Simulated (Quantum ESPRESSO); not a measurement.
# BP(110), H on both faces: a series in the number of layers, part 9 of 12

What law, if any, do the results for BP(110), H on both faces follow against the number of layers?

Quantum ESPRESSO 7.5; plane-wave DFT, PBE, GBRV ultrasoft pseudopotentials.

So far. Step 10 (Band structure, 3 layers): Along this path the valence top lies at Γ and the conduction bottom at Γ. Step 11 (Relaxing the ions, 4 layers): The relaxation lowers the energy by 6 meV an atom.

## 14. Relaxation with pw.x, 9 layers

System of this step: BP(110), H on both faces, 9 layers. The cell holds 22 atoms: 4 H, 9 B and 9 P. Cell: a = 4.545 Å, b = 3.215 Å, c = 31.183 Å, α = 90.0°, β = 90.0°, γ = 90.0°. It derives from BP. Vacuum lies along c.

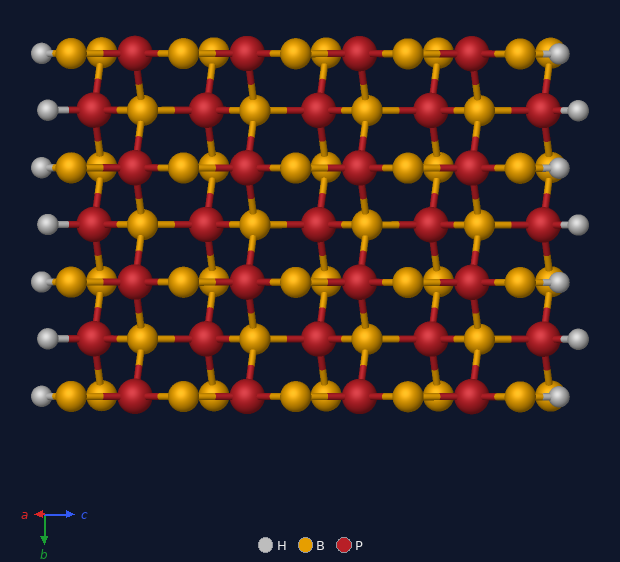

The cell of this step (hydrogen light grey, boron orange, phosphorus red). 1×3×1 cells are drawn. Some periodic images of atoms are drawn too.

The input, m6.relax.in:

```
&control
  prefix = 'm6.relax'
  outdir = './out'
  pseudo_dir = './pseudo'
  nstep = 80
  forc_conv_thr = 0.0006
  calculation = 'relax'
/
&system
  ibrav = 0
  nat = 22
  ntyp = 3
  ecutwfc = 40
  ecutrho = 200
  occupations = 'smearing'
  smearing = 'fd'
  degauss = 0.002
/
&electrons
  conv_thr = 1e-08
  mixing_beta = 0.4
  electron_maxstep = 120
  mixing_mode = 'plain'
/
&ions
/
ATOMIC_SPECIES
  H   1.0080  h_pbe_v1.4.uspp.F.UPF
  B   10.8100  b_pbe_v1.4.uspp.F.UPF
  P   30.9738  p_pbe_v1.5.uspp.F.UPF
CELL_PARAMETERS angstrom
  4.54541306200000 0.00000000000000 0.00000000000000
  0.00000000000000 3.21512276000000 0.00000000000000
  0.00000000000000 0.00000000000000 31.18305912318571
ATOMIC_POSITIONS crystal
  H   0.431452941700 0.500000000000 0.256373085279
  H   0.847731797100 0.000000000000 0.262391258022
  B   0.000000000000 0.000000000000 0.293790420157
  P   0.250000000000 0.500000000000 0.293790420157
  B   0.500000000000 0.500000000000 0.345342815118
  P   0.750000000000 0.000000000000 0.345342815118
  B   0.000000000000 0.000000000000 0.396895210079
  P   0.250000000000 0.500000000000 0.396895210079
  B   0.500000000000 0.500000000000 0.448447605039
  P   0.750000000000 0.000000000000 0.448447605039
  B   0.000000000000 0.000000000000 0.500000000000
  P   0.250000000000 0.500000000000 0.500000000000
  B   0.500000000000 0.500000000000 0.551552394961
  P   0.750000000000 0.000000000000 0.551552394961
  B   0.000000000000 0.000000000000 0.603104789921
  P   0.250000000000 0.500000000000 0.603104789921
  B   0.500000000000 0.500000000000 0.654657184882
  P   0.750000000000 0.000000000000 0.654657184882
  B   0.000000000000 0.000000000000 0.706209579843
  P   0.250000000000 0.500000000000 0.706209579843
  H   0.847731797100 0.000000000000 0.737608741978
  H   0.431452941700 0.500000000000 0.743626914721
K_POINTS automatic
  4 6 1 0 0 0
```

The run is started by

```
OMP_NUM_THREADS=1 mpirun -n 4 pw.x -nk 2 -in m6.relax.in > m6.relax.out
```

The program printed:

```text
[banner, memory and clock lines left out]
Program PWSCF v.7.5 starts
[...]
Message from routine setup:
[...]
number of electrons       =        76.00
     number of Kohn-Sham states=           46
     kinetic-energy cutoff     =      40.0000  Ry
     charge density cutoff     =     200.0000  Ry
[...]
number of k points=    12  Fermi-Dirac smearing, width (Ry)=  0.0020
[...]
Dense  grid:   146973 G-vectors     FFT dimensions: (  40,  27, 270)
[...]
negative rho (up, down):  1.663E-04 0.000E+00
     Starting wfcs are   76 randomized atomic wfcs
[...]
negative rho (up, down):  2.014E-04 0.000E+00
[...]
estimated scf accuracy    <       1.63887799 Ry
[...]
negative rho (up, down):  2.547E-04 0.000E+00
[...]
estimated scf accuracy    <       0.25156491 Ry
[...]
negative rho (up, down):  3.307E-04 0.000E+00
[...]
estimated scf accuracy    <       0.04812762 Ry
[...]
negative rho (up, down):  4.195E-04 0.000E+00
[...]
estimated scf accuracy    <       0.04181357 Ry
[...]
negative rho (up, down):  4.457E-04 0.000E+00
[...]
estimated scf accuracy    <       0.00440957 Ry
[...]
negative rho (up, down):  4.597E-04 0.000E+00
[...]
estimated scf accuracy    <       0.00054403 Ry
[...]
negative rho (up, down):  4.744E-04 0.000E+00
[...]
estimated scf accuracy    <       0.00010666 Ry
[...]
negative rho (up, down):  4.799E-04 0.000E+00
[...]
estimated scf accuracy    <       0.00007004 Ry
[...]
negative rho (up, down):  4.819E-04 0.000E+00
[...]
estimated scf accuracy    <       0.00001198 Ry
[...]
negative rho (up, down):  4.834E-04 0.000E+00
[...]
estimated scf accuracy    <       0.00000274 Ry
[...]
negative rho (up, down):  4.839E-04 0.000E+00
[...]
estimated scf accuracy    <       0.00000094 Ry
[...]
negative rho (up, down):  4.847E-04 0.000E+00
[...]
the Fermi energy is     3.1084 ev
!    total energy              =    -202.42517066 Ry
     estimated scf accuracy    <          7.8E-09 Ry
     smearing contrib. (-TS)   =      -0.00000000 Ry
     internal energy E=F+TS    =    -202.42517066 Ry
[...]
one-electron contribution =   -3490.05428964 Ry
     hartree contribution      =    1769.38155981 Ry
     xc contribution           =     -83.58799127 Ry
     ewald contribution        =    1601.83555044 Ry
     convergence has been achieved in  12 iterations
     negative rho (up, down):  4.847E-04 0.000E+00
[...]
Total force =     0.061837     Total SCF correction =     0.000093
[...]
negative rho (up, down):  4.854E-04 0.000E+00
[...]
negative rho (up, down):  4.846E-04 0.000E+00
[...]
estimated scf accuracy    <       0.00024249 Ry
[...]
negative rho (up, down):  4.846E-04 0.000E+00
[...]
estimated scf accuracy    <       0.00006912 Ry
[...]
negative rho (up, down):  4.848E-04 0.000E+00
[...]
estimated scf accuracy    <       0.00004033 Ry
[...]
negative rho (up, down):  4.851E-04 0.000E+00
[...]
estimated scf accuracy    <       0.00000750 Ry
[...]
negative rho (up, down):  4.854E-04 0.000E+00
[...]
estimated scf accuracy    <       0.00000101 Ry
[...]
negative rho (up, down):  4.855E-04 0.000E+00
[...]
estimated scf accuracy    <       0.00000010 Ry
[...]
negative rho (up, down):  4.856E-04 0.000E+00
[...]
estimated scf accuracy    <       0.00000001 Ry
[...]
negative rho (up, down):  4.858E-04 0.000E+00
[...]
the Fermi energy is     3.1017 ev
!    total energy              =    -202.42776879 Ry
     estimated scf accuracy    <          1.9E-09 Ry
     smearing contrib. (-TS)   =      -0.00000000 Ry
     internal energy E=F+TS    =    -202.42776879 Ry
[...]
one-electron contribution =   -3491.80039154 Ry
     hartree contribution      =    1770.19562451 Ry
     xc contribution           =     -83.58454985 Ry
     ewald contribution        =    1602.76154810 Ry
     convergence has been achieved in   8 iterations
     negative rho (up, down):  4.858E-04 0.000E+00
[...]
Total force =     0.031122     Total SCF correction =     0.000046
[...]
negative rho (up, down):  4.872E-04 0.000E+00
[...]
negative rho (up, down):  4.865E-04 0.000E+00
[...]
estimated scf accuracy    <       0.00021440 Ry
[...]
negative rho (up, down):  4.866E-04 0.000E+00
[...]
estimated scf accuracy    <       0.00006555 Ry
[...]
negative rho (up, down):  4.864E-04 0.000E+00
[...]
estimated scf accuracy    <       0.00002831 Ry
[...]
negative rho (up, down):  4.865E-04 0.000E+00
[...]
estimated scf accuracy    <       0.00001319 Ry
[...]
negative rho (up, down):  4.865E-04 0.000E+00
[...]
estimated scf accuracy    <       0.00000093 Ry
[...]
negative rho (up, down):  4.866E-04 0.000E+00
[...]
estimated scf accuracy    <       0.00000014 Ry
[...]
negative rho (up, down):  4.866E-04 0.000E+00
[...]
estimated scf accuracy    <       0.00000002 Ry
[...]
negative rho (up, down):  4.868E-04 0.000E+00
[...]
the Fermi energy is     3.1015 ev
!    total energy              =    -202.42911783 Ry
     estimated scf accuracy    <          1.6E-09 Ry
     smearing contrib. (-TS)   =      -0.00000000 Ry
     internal energy E=F+TS    =    -202.42911783 Ry
[...]
one-electron contribution =   -3492.29966079 Ry
     hartree contribution      =    1770.40979055 Ry
     xc contribution           =     -83.59425538 Ry
     ewald contribution        =    1603.05500778 Ry
     convergence has been achieved in   8 iterations
     negative rho (up, down):  4.868E-04 0.000E+00
[...]
Total force =     0.023531     Total SCF correction =     0.000035
[...]
negative rho (up, down):  4.882E-04 0.000E+00
[...]
negative rho (up, down):  4.874E-04 0.000E+00
[...]
estimated scf accuracy    <       0.00020509 Ry
[...]
negative rho (up, down):  4.873E-04 0.000E+00
[...]
estimated scf accuracy    <       0.00006364 Ry
[...]
negative rho (up, down):  4.870E-04 0.000E+00
[...]
estimated scf accuracy    <       0.00003148 Ry
[...]
negative rho (up, down):  4.869E-04 0.000E+00
[...]
estimated scf accuracy    <       0.00001102 Ry
[...]
negative rho (up, down):  4.868E-04 0.000E+00
[...]
estimated scf accuracy    <       0.00000074 Ry
[...]
negative rho (up, down):  4.868E-04 0.000E+00
[...]
estimated scf accuracy    <       0.00000011 Ry
[...]
negative rho (up, down):  4.868E-04 0.000E+00
[...]
estimated scf accuracy    <       0.00000001 Ry
[...]
negative rho (up, down):  4.869E-04 0.000E+00
[...]
estimated scf accuracy    <          1.5E-09 Ry
[...]
negative rho (up, down):  4.869E-04 0.000E+00
[...]
the Fermi energy is     3.1083 ev
!    total energy              =    -202.42990912 Ry
     estimated scf accuracy    <          1.5E-10 Ry
     smearing contrib. (-TS)   =      -0.00000000 Ry
     internal energy E=F+TS    =    -202.42990912 Ry
[...]
one-electron contribution =   -3492.27431826 Ry
     hartree contribution      =    1770.38066741 Ry
     xc contribution           =     -83.60954798 Ry
     ewald contribution        =    1603.07328971 Ry
     convergence has been achieved in   9 iterations
     negative rho (up, down):  4.869E-04 0.000E+00
[...]
Total force =     0.017839     Total SCF correction =     0.000011
[...]
negative rho (up, down):  4.881E-04 0.000E+00
[...]
negative rho (up, down):  4.874E-04 0.000E+00
[...]
estimated scf accuracy    <       0.00007767 Ry
[...]
negative rho (up, down):  4.870E-04 0.000E+00
[...]
estimated scf accuracy    <       0.00002659 Ry
[...]
negative rho (up, down):  4.867E-04 0.000E+00
[...]
estimated scf accuracy    <       0.00000689 Ry
[...]
negative rho (up, down):  4.866E-04 0.000E+00
[...]
estimated scf accuracy    <       0.00000276 Ry
[...]
negative rho (up, down):  4.865E-04 0.000E+00
[...]
estimated scf accuracy    <       0.00000070 Ry
[...]
negative rho (up, down):  4.865E-04 0.000E+00
[...]
estimated scf accuracy    <       0.00000008 Ry
[...]
negative rho (up, down):  4.864E-04 0.000E+00
[...]
estimated scf accuracy    <       0.00000002 Ry
[...]
negative rho (up, down):  4.864E-04 0.000E+00
[...]
estimated scf accuracy    <          2.0E-09 Ry
[...]
negative rho (up, down):  4.865E-04 0.000E+00
[...]
the Fermi energy is     3.1081 ev
!    total energy              =    -202.43024561 Ry
     estimated scf accuracy    <          2.1E-10 Ry
     smearing contrib. (-TS)   =      -0.00000000 Ry
     internal energy E=F+TS    =    -202.43024561 Ry
[...]
one-electron contribution =   -3492.41009228 Ry
     hartree contribution      =    1770.44577586 Ry
     xc contribution           =     -83.62051029 Ry
     ewald contribution        =    1603.15458111 Ry
     convergence has been achieved in   9 iterations
     negative rho (up, down):  4.865E-04 0.000E+00
[...]
Total force =     0.011749     Total SCF correction =     0.000018
[...]
negative rho (up, down):  4.871E-04 0.000E+00
[...]
negative rho (up, down):  4.864E-04 0.000E+00
[...]
estimated scf accuracy    <       0.00004873 Ry
[...]
negative rho (up, down):  4.861E-04 0.000E+00
[...]
estimated scf accuracy    <       0.00001270 Ry
[...]
negative rho (up, down):  4.859E-04 0.000E+00
[...]
estimated scf accuracy    <       0.00001351 Ry
[...]
negative rho (up, down):  4.857E-04 0.000E+00
[...]
estimated scf accuracy    <       0.00000071 Ry
[...]
negative rho (up, down):  4.857E-04 0.000E+00
[...]
estimated scf accuracy    <       0.00000017 Ry
[...]
negative rho (up, down):  4.856E-04 0.000E+00
[...]
estimated scf accuracy    <       0.00000003 Ry
[...]
negative rho (up, down):  4.856E-04 0.000E+00
[...]
estimated scf accuracy    <       0.00000001 Ry
[...]
negative rho (up, down):  4.856E-04 0.000E+00
[...]
the Fermi energy is     3.1042 ev
!    total energy              =    -202.43042556 Ry
     estimated scf accuracy    <          3.3E-10 Ry
     smearing contrib. (-TS)   =      -0.00000000 Ry
     internal energy E=F+TS    =    -202.43042556 Ry
[...]
one-electron contribution =   -3493.05273782 Ry
     hartree contribution      =    1770.76552082 Ry
     xc contribution           =     -83.62633281 Ry
     ewald contribution        =    1603.48312424 Ry
     convergence has been achieved in   8 iterations
     negative rho (up, down):  4.856E-04 0.000E+00
[...]
Total force =     0.009189     Total SCF correction =     0.000023
[...]
negative rho (up, down):  4.857E-04 0.000E+00
[...]
negative rho (up, down):  4.851E-04 0.000E+00
[...]
estimated scf accuracy    <       0.00005299 Ry
[...]
negative rho (up, down):  4.847E-04 0.000E+00
[...]
estimated scf accuracy    <       0.00001164 Ry
[...]
negative rho (up, down):  4.845E-04 0.000E+00
[...]
estimated scf accuracy    <       0.00000767 Ry
[...]
negative rho (up, down):  4.844E-04 0.000E+00
[...]
estimated scf accuracy    <       0.00000168 Ry
[...]
negative rho (up, down):  4.843E-04 0.000E+00
[...]
estimated scf accuracy    <       0.00000022 Ry
[...]
negative rho (up, down):  4.843E-04 0.000E+00
[...]
estimated scf accuracy    <       0.00000002 Ry
[...]
negative rho (up, down):  4.843E-04 0.000E+00
[...]
estimated scf accuracy    <          3.2E-09 Ry
[...]
negative rho (up, down):  4.843E-04 0.000E+00
[...]
estimated scf accuracy    <          3.0E-10 Ry
[...]
negative rho (up, down):  4.843E-04 0.000E+00
[...]
the Fermi energy is     3.0992 ev
!    total energy              =    -202.43056132 Ry
     estimated scf accuracy    <          4.9E-11 Ry
     smearing contrib. (-TS)   =      -0.00000000 Ry
     internal energy E=F+TS    =    -202.43056132 Ry
[...]
one-electron contribution =   -3494.30300390 Ry
     hartree contribution      =    1771.38583718 Ry
     xc contribution           =     -83.62959914 Ry
     ewald contribution        =    1604.11620455 Ry
     convergence has been achieved in   9 iterations
     negative rho (up, down):  4.843E-04 0.000E+00
[...]
Total force =     0.008116     Total SCF correction =     0.000013
[...]
negative rho (up, down):  4.840E-04 0.000E+00
[...]
negative rho (up, down):  4.835E-04 0.000E+00
[...]
estimated scf accuracy    <       0.00003241 Ry
[...]
negative rho (up, down):  4.831E-04 0.000E+00
[...]
estimated scf accuracy    <       0.00000760 Ry
[...]
negative rho (up, down):  4.830E-04 0.000E+00
[...]
estimated scf accuracy    <       0.00000483 Ry
[...]
negative rho (up, down):  4.829E-04 0.000E+00
[...]
estimated scf accuracy    <       0.00000107 Ry
[...]
negative rho (up, down):  4.829E-04 0.000E+00
[...]
estimated scf accuracy    <       0.00000015 Ry
[...]
negative rho (up, down):  4.829E-04 0.000E+00
[...]
estimated scf accuracy    <       0.00000001 Ry
[...]
negative rho (up, down):  4.829E-04 0.000E+00
[...]
estimated scf accuracy    <          1.6E-09 Ry
[...]
negative rho (up, down):  4.829E-04 0.000E+00
[...]
estimated scf accuracy    <          1.7E-10 Ry
[...]
negative rho (up, down):  4.828E-04 0.000E+00
[...]
the Fermi energy is     3.0958 ev
!    total energy              =    -202.43064725 Ry
     estimated scf accuracy    <          2.2E-11 Ry
     smearing contrib. (-TS)   =      -0.00000000 Ry
     internal energy E=F+TS    =    -202.43064725 Ry
[...]
one-electron contribution =   -3495.77422628 Ry
     hartree contribution      =    1772.11461855 Ry
     xc contribution           =     -83.63095507 Ry
     ewald contribution        =    1604.85991554 Ry
     convergence has been achieved in   9 iterations
     negative rho (up, down):  4.828E-04 0.000E+00
[...]
Total force =     0.006447     Total SCF correction =     0.000007
[...]
negative rho (up, down):  4.824E-04 0.000E+00
[...]
```

Wall time 9.4 min (4 MPI ranks of Arm Neoverse V2, shared host); peak memory 1.1 GiB.

The steps of the relaxation:

| step | energy less that of the first step (eV) | largest force (eV/Å) |
| --- | --- | --- |
| 1 | 0.0000 | 0.8177 |
| 2 | -0.0353 | 0.3938 |
| 3 | -0.0537 | 0.3527 |
| 4 | -0.0645 | 0.1764 |
| 5 | -0.0690 | 0.1223 |
| 6 | -0.0715 | 0.0676 |
| 7 | -0.0733 | 0.0740 |
| 8 | -0.0745 | 0.0552 |
| 9 | -0.0752 | 0.0432 |
| 10 | -0.0757 | 0.0473 |
| 11 | -0.0761 | 0.0341 |
| 12 | -0.0763 | 0.0273 |
| 13 | -0.0765 | 0.0132 |

The atoms that moved most (Å):

| atom | dx | dy | dz | length |
| --- | --- | --- | --- | --- |
| H22 | -0.041 | 0.000 | -0.055 | 0.069 |
| H1 | -0.041 | 0.000 | 0.055 | 0.069 |
| P4 | -0.038 | 0.000 | 0.050 | 0.063 |
| P20 | -0.038 | 0.000 | -0.050 | 0.063 |
| H21 | 0.020 | 0.000 | 0.032 | 0.038 |
| H2 | 0.020 | 0.000 | -0.032 | 0.038 |
| B5 | 0.012 | 0.000 | -0.006 | 0.014 |
| B17 | 0.012 | 0.000 | 0.006 | 0.014 |

The relaxed structure:

```cif
data_structure
_symmetry_space_group_name_H-M 'P 1'
_symmetry_Int_Tables_number 1
_cell_length_a 4.5454
_cell_length_b 3.2151
_cell_length_c 31.1831
_cell_angle_alpha 90.000
_cell_angle_beta 90.000
_cell_angle_gamma 90.000
_cell_volume 455.71
loop_
_atom_site_label
_atom_site_type_symbol
_atom_site_fract_x
_atom_site_fract_y
_atom_site_fract_z
_atom_site_occupancy
H1 H 0.42234 0.50000 0.25812 1
H2 H 0.85217 0.00000 0.26135 1
B3 B 0.00113 0.00000 0.29354 1
P4 P 0.24162 0.50000 0.29538 1
B5 B 0.50271 0.50000 0.34515 1
P6 P 0.75167 0.00000 0.34507 1
B7 B 0.00091 0.00000 0.39673 1
P8 P 0.25137 0.50000 0.39680 1
B9 B 0.50188 0.50000 0.44837 1
P10 P 0.75188 0.00000 0.44837 1
B11 B 0.00139 0.00000 0.50000 1
P12 P 0.25162 0.50000 0.50000 1
B13 B 0.50188 0.50000 0.55163 1
P14 P 0.75188 0.00000 0.55163 1
B15 B 0.00091 0.00000 0.60327 1
P16 P 0.25137 0.50000 0.60320 1
B17 B 0.50271 0.50000 0.65485 1
P18 P 0.75167 0.00000 0.65493 1
B19 B 0.00113 0.00000 0.70646 1
P20 P 0.24162 0.50000 0.70462 1
H21 H 0.85217 0.00000 0.73865 1
H22 H 0.42234 0.50000 0.74188 1
```

The relaxation lowers the energy by 3 meV an atom.

Numbers from this step:

```
free energy  : -2754.2112 eV
Fermi energy : 3.094 eV
```

[end of part 9 of 12]

[Logs are printed without paths, hosts, clocks, repeated set-up lines and the standing remarks that a program may print on its own settings, such as how far it seeks lower states.]

[Hosts, paths, dates, database ids (printed as entryN), source tags and the programs' standing remarks are cut or masked in the printed files.]

[Maps of the electrostatic potential energy from the unnamed code leave out the sawtooth potential of an applied field or a dipole correction, so their vacuum need not be flat; planar profiles and work functions include it.]
